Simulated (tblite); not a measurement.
Geometry relaxation of C6H9N3Si (part 1 of 4)

System: C6H9N3Si, SMILES C#Cc1ncn([SiH](C)C)n1.
Method: GFN2-xTB geometry optimisation, gas phase (tblite 0.8.0).

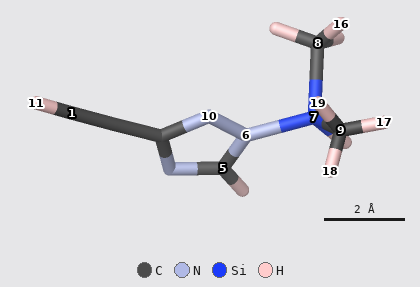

*The input geometry (stick view, seen at a tilt; atoms are numbered from 1 in the order of the input).*

Bond lengths as drawn: C–C 1.21 to 1.43 Å, C–H 1.07 to 1.13 Å, C–N 1.34 to 1.37 Å, C–Si 1.87 to 1.89 Å, H–Si 1.46 Å, N–N 1.32 Å and N–Si 1.79 Å.

Summary

| quantity | value |
| --- | --- |
| outcome | converged |
| total energy | −758.5602 eV |
| hardware | 1 CPU thread, shared host |
| peak memory | 0.18 GiB |

The input
```
{"job": {"kind": "relax", "xc": "GFN2-xTB", "basis": "xTB"}, "charge": 0, "multiplicity": 1}
C      4.422400     1.378100    -0.715800
C      3.442000     0.670100    -0.623200
C      2.290900    -0.168900    -0.488500
N      2.167700    -1.493400    -0.640700
C      0.866200    -1.855600    -0.419300
N      0.182800    -0.731000    -0.163700
Si    -1.552200    -0.503100     0.194300
C     -1.649400     0.251700     1.923100
C     -2.345800     0.714800    -0.977300
N      1.042300     0.272400    -0.198800
H      5.278400     2.013400    -0.790300
H      0.438200    -2.845400    -0.463700
H     -2.229300    -1.792000     0.237300
H     -2.080200    -0.531600     2.564600
H     -0.608700     0.511300     2.224200
H     -2.307200     1.130200     1.947900
H     -3.439900     0.806000    -0.822700
H     -2.082800     0.479900    -2.031600
H     -1.845200     1.702500    -0.763500
```

The first line tells a small driver script what to run in tblite; the rest is the geometry in Å.

Launched with:
```bash
OMP_NUM_THREADS=1 python <driver script> task.json out
```

What the program printed
```
step      E/eV     max force
  0    -757.79403    3.035
  1    -758.15790    2.165
  2    -758.20672    4.370
  3    -758.31164    0.955
  4    -758.37334    1.122
  5    -758.43761    0.608
  6    -758.45354    0.328
  7    -758.46622    0.302
  8    -758.48016    0.423
  9    -758.49452    0.332
 10    -758.50387    0.216
 11    -758.50981    0.133
 12    -758.51295    0.121
 13    -758.51476    0.110
 14    -758.51630    0.109
 15    -758.51791    0.120
 16    -758.51938    0.119
 17    -758.52033    0.094
 18    -758.52088    0.069
 19    -758.52133    0.059
 20    -758.52185    0.070
 21    -758.52245    0.081
 22    -758.52310    0.083
 23    -758.52379    0.070
 24    -758.52449    0.079
 25    -758.52520    0.072
 26    -758.52594    0.075
 27    -758.52682    0.100
 28    -758.52797    0.119
 29    -758.52917    0.100
 30    -758.52996    0.056
 31    -758.53030    0.036
 32    -758.53047    0.037
 33    -758.53066    0.045
 34    -758.53086    0.046
 35    -758.53106    0.039
 36    -758.53125    0.035
 37    -758.53147    0.047
 38    -758.53175    0.051
 39    -758.53204    0.048
 40    -758.53226    0.033
 41    -758.53241    0.024
 42    -758.53254    0.027
 43    -758.53270    0.032
 44    -758.53295    0.039
 45    -758.53330    0.052
 46    -758.53375    0.057
 47    -758.53427    0.048
 48    -758.53477    0.052
 49    -758.53520    0.055
 50    -758.53566    0.053
 51    -758.53627    0.061
 52    -758.53715    0.074
 53    -758.53836    0.096
 54    -758.53981    0.094
 55    -758.53577    0.342
 56    -758.54219    0.079
 57    -758.54315    0.064
 58    -758.54510    0.116
 59    -758.54557    0.076
 60    -758.54642    0.050
 61    -758.54720    0.075
 62    -758.54825    0.108
 63    -758.54919    0.109
 64    -758.54926    0.129
 65    -758.55031    0.047
 66    -758.55055    0.035
 67    -758.55084    0.040
 68    -758.55105    0.030
 69    -758.55146    0.030
 70    -758.55161    0.035
 71    -758.55181    0.038
 72    -758.55196    0.033
 73    -758.55217    0.041
 74    -758.55239    0.046
 75    -758.55260    0.040
 76    -758.55280    0.036
 77    -758.55303    0.036
 78    -758.55337    0.050
 79    -758.55381    0.063
 80    -758.55433    0.067
 81    -758.55471    0.050
 82    -758.55493    0.047
 83    -758.55509    0.039
 84    -758.55526    0.037
 85    -758.55550    0.049
 86    -758.55575    0.045
 87    -758.55598    0.047
 88    -758.55620    0.059
 89    -758.55649    0.058
 90    -758.55690    0.053
 91    -758.55740    0.070
 92    -758.55787    0.059
 93    -758.55815    0.036
 94    -758.55832    0.026
 95    -758.55845    0.027
 96    -758.55857    0.046
 97    -758.55873    0.033
 98    -758.55891    0.023
 99    -758.55901    0.020
100    -758.55914    0.024
101    -758.55927    0.026
102    -758.55941    0.019
103    -758.55953    0.020
104    -758.55961    0.022
105    -758.55967    0.052
106    -758.55975    0.044
107    -758.55987    0.035
108    -758.56014    0.023
109    -758.56019    0.016
110    -758.56021    0.010
111    -758.56022    0.008
```

Trajectory as extended XYZ (Å, eV, eV/Å), 43 of the 112 frames kept, from step=0 to step=111
```
19
Properties=species:S:1:pos:R:3:forces:R:3 step=0 energy=-757.79403
C     4.4224    1.3781   -0.7158   -0.6690  -0.4600   0.0860
C     3.4420    0.6701   -0.6232    0.2120   0.0130   0.0500
C     2.2909   -0.1689   -0.4885   -2.7790  -0.2720   0.3280
N     2.1677   -1.4934   -0.6407   -0.4500  -2.8760  -0.0910
C     0.8662   -1.8556   -0.4193    2.7660   1.0930  -0.6060
N     0.1828   -0.7310   -0.1637    0.3320  -0.4640  -0.1220
Si   -1.5522   -0.5031    0.1943   -0.0020   0.1540   0.3850
C    -1.6494    0.2517    1.9231    0.3830  -0.1880   0.1490
C    -2.3458    0.7148   -0.9773    0.5020   1.0420  -0.7530
N     1.0423    0.2724   -0.1988    0.3290   2.7600   0.2640
H     5.2784    2.0134   -0.7903   -0.5910  -0.4480   0.0250
H     0.4382   -2.8454   -0.4637    0.3910   0.3780  -0.0260
H    -2.2293   -1.7920    0.2373    0.2200  -0.3590  -0.2510
H    -2.0802   -0.5316    2.5646    0.3860   0.6270   0.1760
H    -0.6087    0.5113    2.2242   -1.0330  -0.0520   0.2110
H    -2.3072    1.1302    1.9479    0.4500  -0.3450   0.1490
H    -3.4399    0.8060   -0.8227    0.8860  -0.0400  -0.3080
H    -2.0828    0.4799   -2.0316   -0.5880   0.2040   0.6250
H    -1.8452    1.7025   -0.7635   -0.7450  -0.7680  -0.2920
19
Properties=species:S:1:pos:R:3:forces:R:3 step=3 energy=-758.31164
C     4.3897    1.3555   -0.7114   -0.1560  -0.0960   0.0320
C     3.4175    0.6455   -0.6170   -0.5780  -0.4440   0.0940
C     2.2233   -0.1734   -0.4838    0.6060  -0.0340  -0.1230
N     2.1830   -1.5560   -0.6439   -0.1400   0.8670   0.1370
C     0.9273   -1.8451   -0.4390    0.0510   0.9510   0.0690
N     0.1956   -0.7218   -0.1654    0.1570  -0.1670  -0.0930
Si   -1.5480   -0.4978    0.2011    0.1330  -0.0890  -0.1450
C    -1.6419    0.2441    1.9257   -0.0810  -0.1110  -0.1070
C    -2.3271    0.7391   -0.9946    0.1810  -0.4010   0.1750
N     1.0437    0.3408   -0.1922   -0.0570  -0.5940  -0.1180
H     5.2499    1.9911   -0.7893   -0.6670  -0.5300   0.0420
H     0.4670   -2.8087   -0.4647    0.1060  -0.0830  -0.0390
H    -2.2158   -1.8080    0.2232    0.2830  -0.0820  -0.2290
H    -2.0626   -0.5051    2.5801    0.0810   0.0580   0.4190
H    -0.6461    0.5126    2.2411    0.0600   0.1380   0.3650
H    -2.2853    1.1149    1.9556    0.0680   0.0560   0.0760
H    -3.3991    0.8057   -0.8388    0.0820   0.0240  -0.1190
H    -2.1083    0.4881   -2.0180   -0.1420   0.0140  -0.3480
H    -1.8726    1.6877   -0.7764    0.0130   0.5240  -0.0880
19
Properties=species:S:1:pos:R:3:forces:R:3 step=5 energy=-758.43761
C     4.3500    1.3281   -0.7061    0.4890   0.3600  -0.0390
C     3.3886    0.6199   -0.6104   -0.3120  -0.1980   0.0390
C     2.2276   -0.1748   -0.4876   -0.2340   0.1420   0.1200
N     2.1957   -1.5263   -0.6399   -0.1920  -0.1360  -0.0350
C     0.9367   -1.8134   -0.4424    0.0940  -0.2960  -0.0140
N     0.2042   -0.7181   -0.1697   -0.1670   0.0550  -0.0330
Si   -1.5363   -0.5029    0.1956    0.1160  -0.1200   0.0650
C    -1.6422    0.2350    1.9229    0.1150  -0.0050   0.2250
C    -2.3077    0.7295   -0.9929    0.1000   0.2370  -0.2050
N     1.0420    0.3343   -0.1969   -0.0390   0.2560  -0.0150
H     5.2025    1.9533   -0.7867   -0.3200  -0.2740   0.0190
H     0.4914   -2.7874   -0.4674    0.1170  -0.0430  -0.0460
H    -2.1920   -1.8196    0.2026    0.2730  -0.0630  -0.2080
H    -2.0507   -0.4913    2.6122    0.0010  -0.0300   0.2250
H    -0.6577    0.5213    2.2699    0.0860   0.0600   0.1580
H    -2.2730    1.1125    1.9628   -0.0720   0.0790  -0.0320
H    -3.3784    0.8064   -0.8519   -0.0800  -0.0650   0.0450
H    -2.1267    0.4924   -2.0333    0.0240   0.0080  -0.1300
H    -1.8837    1.7106   -0.7881    0.0010   0.0350  -0.1390
19
Properties=species:S:1:pos:R:3:forces:R:3 step=8 energy=-758.48016
C     4.3338    1.3173   -0.7030   -0.3000  -0.2190   0.0350
C     3.3703    0.6088   -0.6055    0.1560   0.2130   0.0020
C     2.2088   -0.1659   -0.4800   -0.0320  -0.0550  -0.0270
N     2.1902   -1.5208   -0.6409   -0.0370   0.0820   0.0410
C     0.9399   -1.8146   -0.4431   -0.1570   0.0700   0.0170
N     0.1987   -0.7148   -0.1766   -0.0400  -0.0720  -0.0180
Si   -1.5255   -0.5056    0.1996   -0.1460   0.2490   0.0680
C    -1.6343    0.2316    1.9436   -0.0030   0.0340   0.0790
C    -2.2941    0.7401   -1.0079   -0.0790  -0.0790   0.0260
N     1.0291    0.3482   -0.1999   -0.1750  -0.1640   0.0020
H     5.1720    1.9247   -0.7861    0.3630   0.2130  -0.0460
H     0.5115   -2.7894   -0.4737   -0.0450  -0.1960  -0.0300
H    -2.1518   -1.8339    0.1702    0.1990  -0.0490  -0.1510
H    -2.0438   -0.4853    2.6491    0.0250   0.0400   0.0480
H    -0.6547    0.5316    2.3001    0.0390   0.0180   0.0610
H    -2.2710    1.1138    1.9631    0.0290  -0.0950   0.0010
H    -3.3702    0.7998   -0.8543    0.0720  -0.0370   0.0150
H    -2.1319    0.4961   -2.0530    0.0780   0.0240   0.0050
H    -1.8871    1.7275   -0.8091    0.0530   0.0220  -0.1280
19
Properties=species:S:1:pos:R:3:forces:R:3 step=11 energy=-758.50981
C     4.3278    1.3135   -0.7005    0.0950   0.0690  -0.0090
C     3.3569    0.6167   -0.5999   -0.0980   0.0580   0.0270
C     2.1889   -0.1597   -0.4754    0.0200  -0.0070  -0.0590
N     2.1734   -1.5130   -0.6369    0.0060  -0.0350   0.0470
C     0.9233   -1.8215   -0.4421    0.0030   0.0000  -0.0500
N     0.1797   -0.7228   -0.1829   -0.0580  -0.0590   0.0340
Si   -1.5327   -0.4853    0.2124   -0.0380  -0.0130   0.0050
C    -1.6251    0.2335    1.9718   -0.0030  -0.0230  -0.0900
C    -2.2906    0.7460   -1.0199    0.0370  -0.0370   0.0740
N     1.0011    0.3433   -0.2024   -0.0150  -0.0790   0.0000
H     5.1810    1.9191   -0.7899   -0.0170  -0.0560  -0.0010
H     0.5204   -2.8145   -0.4824   -0.0240   0.0980   0.0050
H    -2.0932   -1.8464    0.1255    0.0820   0.0830  -0.0510
H    -2.0371   -0.4790    2.6830    0.0490   0.0610  -0.0320
H    -0.6445    0.5414    2.3292   -0.0800  -0.0110  -0.0150
H    -2.2706    1.1078    1.9643    0.0300  -0.0140   0.1250
H    -3.3638    0.7903   -0.8524    0.0200   0.0570  -0.0730
H    -2.1225    0.5000   -2.0665    0.0180  -0.0480   0.1230
H    -1.8821    1.7397   -0.8424   -0.0280  -0.0430  -0.0600
19
Properties=species:S:1:pos:R:3:forces:R:3 step=13 energy=-758.51476
C     4.3284    1.3141   -0.7003    0.0340   0.0270  -0.0050
C     3.3521    0.6238   -0.5978   -0.0770   0.0300   0.0060
C     2.1863   -0.1601   -0.4782   -0.0160   0.0280   0.0210
N     2.1720   -1.5139   -0.6337    0.0110  -0.0240  -0.0220
C     0.9208   -1.8218   -0.4448    0.0300  -0.0450   0.0020
N     0.1746   -0.7274   -0.1818    0.0260   0.0040  -0.0020
Si   -1.5365   -0.4819    0.2147    0.0710  -0.0680  -0.0100
C    -1.6245    0.2328    1.9704   -0.0100   0.0120   0.0010
C    -2.2890    0.7442   -1.0167    0.0020   0.0320   0.0050
N     0.9960    0.3375   -0.2026    0.0110   0.0540  -0.0040
H     5.1843    1.9171   -0.7908   -0.0440  -0.0650   0.0060
H     0.5194   -2.8131   -0.4834   -0.0430   0.0150  -0.0020
H    -2.0805   -1.8436    0.1163    0.0140   0.0090  -0.0370
H    -2.0332   -0.4745    2.6851    0.0110  -0.0280  -0.0020
H    -0.6479    0.5420    2.3317    0.0070   0.0000  -0.0290
H    -2.2685    1.1056    1.9721   -0.0250   0.0540   0.0860
H    -3.3612    0.7925   -0.8566   -0.0470   0.0490  -0.0430
H    -2.1197    0.4972   -2.0605    0.0350  -0.0970   0.0380
H    -1.8827    1.7387   -0.8506    0.0090   0.0130  -0.0080
19
Properties=species:S:1:pos:R:3:forces:R:3 step=16 energy=-758.51938
C     4.3254    1.3126   -0.6998   -0.0990  -0.0660   0.0090
C     3.3393    0.6359   -0.5952    0.0470   0.0080  -0.0180
C     2.1812   -0.1576   -0.4780    0.0090  -0.0020   0.0140
N     2.1726   -1.5139   -0.6336    0.0110   0.0550  -0.0260
C     0.9222   -1.8245   -0.4464    0.0090   0.0360   0.0270
N     0.1742   -0.7309   -0.1820    0.0200   0.0260  -0.0120
Si   -1.5326   -0.4829    0.2163   -0.0400   0.0760   0.0220
C    -1.6258    0.2346    1.9716   -0.0140   0.0300   0.0590
C    -2.2877    0.7453   -1.0134   -0.0280  -0.0020  -0.0230
N     0.9909    0.3369   -0.2037   -0.0080   0.0050   0.0080
H     5.1833    1.9068   -0.7911    0.0470   0.0200  -0.0010
H     0.5130   -2.8116   -0.4852   -0.0150  -0.0300  -0.0070
H    -2.0644   -1.8431    0.0995   -0.0410  -0.0630  -0.0150
H    -2.0271   -0.4741    2.6890   -0.0010  -0.0540  -0.0100
H    -0.6492    0.5432    2.3319    0.0470   0.0030  -0.0310
H    -2.2690    1.1095    1.9914   -0.0120   0.0010   0.0090
H    -3.3628    0.8010   -0.8670    0.0060   0.0150  -0.0070
H    -2.1119    0.4807   -2.0511    0.0320  -0.0690  -0.0110
H    -1.8815    1.7414   -0.8609    0.0310   0.0110   0.0120
19
Properties=species:S:1:pos:R:3:forces:R:3 step=18 energy=-758.52088
C     4.3239    1.3120   -0.6997    0.0120   0.0080  -0.0030
C     3.3356    0.6397   -0.5953    0.0210  -0.0370  -0.0100
C     2.1800   -0.1561   -0.4769   -0.0080   0.0050  -0.0120
N     2.1728   -1.5117   -0.6353   -0.0120   0.0170   0.0030
C     0.9228   -1.8251   -0.4453   -0.0140   0.0370  -0.0010
N     0.1744   -0.7308   -0.1824   -0.0350   0.0120   0.0150
Si   -1.5332   -0.4802    0.2182   -0.0620   0.0190   0.0230
C    -1.6268    0.2370    1.9754    0.0080  -0.0070   0.0140
C    -2.2888    0.7463   -1.0137    0.0130  -0.0120  -0.0130
N     0.9894    0.3376   -0.2035   -0.0060  -0.0040   0.0150
H     5.1851    1.9039   -0.7912   -0.0010  -0.0050   0.0030
H     0.5093   -2.8126   -0.4861    0.0330   0.0360  -0.0030
H    -2.0619   -1.8456    0.0933   -0.0220   0.0060   0.0030
H    -2.0254   -0.4780    2.6889    0.0130  -0.0210  -0.0050
H    -0.6464    0.5436    2.3290    0.0120   0.0010  -0.0110
H    -2.2708    1.1117    1.9992    0.0010  -0.0190   0.0100
H    -3.3644    0.8053   -0.8710    0.0230   0.0090  -0.0130
H    -2.1065    0.4699   -2.0478    0.0090  -0.0280  -0.0020
H    -1.8789    1.7423   -0.8635    0.0130  -0.0190  -0.0110
19
Properties=species:S:1:pos:R:3:forces:R:3 step=21 energy=-758.52245
C     4.3233    1.3118   -0.7000    0.0440   0.0230  -0.0060
C     3.3365    0.6375   -0.5973   -0.0120  -0.0110   0.0000
C     2.1778   -0.1533   -0.4776   -0.0270   0.0240   0.0030
N     2.1706   -1.5075   -0.6368   -0.0420  -0.0080   0.0040
C     0.9208   -1.8201   -0.4446   -0.0370  -0.0060  -0.0110
N     0.1702   -0.7278   -0.1800   -0.0060   0.0220   0.0250
Si   -1.5414   -0.4770    0.2227    0.0460  -0.0650  -0.0150
C    -1.6266    0.2377    1.9802    0.0100  -0.0290  -0.0250
C    -2.2879    0.7453   -1.0159    0.0200  -0.0100  -0.0010
N     0.9870    0.3397   -0.2007   -0.0050   0.0430   0.0100
H     5.1869    1.9009   -0.7907   -0.0110  -0.0130   0.0020
H     0.5109   -2.8080   -0.4872    0.0080   0.0040   0.0000
H    -2.0648   -1.8460    0.0896   -0.0150   0.0450   0.0190
H    -2.0215   -0.4849    2.6879    0.0280   0.0090   0.0260
H    -0.6423    0.5439    2.3242   -0.0170  -0.0060   0.0120
H    -2.2723    1.1108    2.0083    0.0020  -0.0170   0.0260
H    -3.3628    0.8109   -0.8770   -0.0040   0.0050  -0.0230
H    -2.1003    0.4556   -2.0454   -0.0020   0.0080  -0.0070
H    -1.8740    1.7398   -0.8674    0.0190  -0.0190  -0.0380
```
